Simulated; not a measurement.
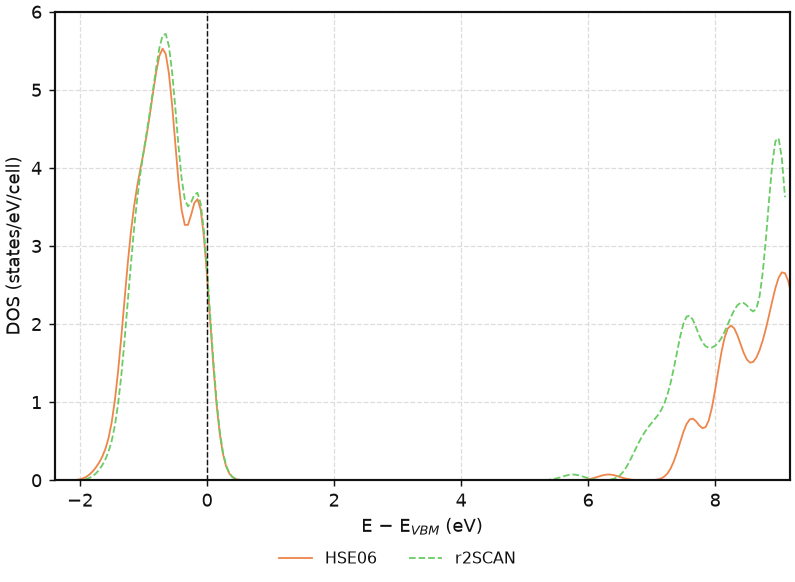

Total densities of states of RbCl, space group Pm-3m (No. 221), 2 atoms in the cell, CsCl type, by two methods on the same cell. The curves are built from the levels of the k mesh with Gaussians 0.4 eV wide, which also blur the band edges. Each is counted from its own valence-band top.

### How do the methods compare?

HSE06 gives a gap of 6.32 eV and r2SCAN gives a gap of 5.76 eV.

Settings. HSE06: DFT, HSE06, plane waves, PAW, no spin polarisation, 4×4×4 k mesh, 420 eV cutoff. r2SCAN: DFT, r2SCAN, plane waves, PAW, no spin polarisation, 4×4×4 k mesh, 500 eV cutoff.

Timing: of two timed runs behind this (inputs of 2 atoms), the shorter needed 0.81 s of wall time and the longer 5 s, on 4 threads of Arm Neoverse V1. The hosts were shared, and the program was a development build.
